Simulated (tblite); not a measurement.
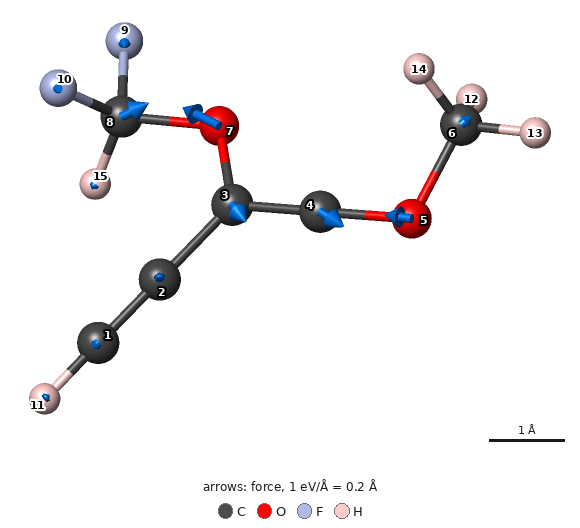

Starting geometry of C$_{6}$H$_{5}$F$_{2}$O$_{2}$ (multiplicity 2) with the computed forces as blue arrows. A ball-and-stick model, seen at a tilt.

Level of theory: tblite 0.8.0, GFN2-xTB geometry optimisation, gas phase. 

Q: Is this structure relaxed? If not, where do the atoms go?

A: It isn't relaxed: the largest force vector, on O7, is 3.45 eV/Å. The final displacements have little in common with the starting forces (cosine between the two patterns 0.10). After 111 geometry steps the energy has fallen by 16.4 kcal/mol. The largest move after the best rigid fit is that of H12, 0.84 Å. Largest moves by element: H 0.84 Å, F 0.69 Å, C 0.68 Å, O 0.62 Å. Some distances before and after: O7–C8 1.421 → 1.340 Å, C3–O7 1.367 → 1.433 Å, C4–O5 1.338 → 1.287 Å, C3–C4 1.303 → 1.335 Å. Among the angles between lasting bonds that change: C3–C4–O5 178.3° → 136.0°, C4–O5–C6 110.9° → 120.6°, C2–C3–O7 125.9° → 117.7°. Among other motions, groups turn about C3–O7 by about 35°, O7–C8 by about 30°. Cost: 0.57 s on 1 thread of Arm Neoverse V2 (shared host).
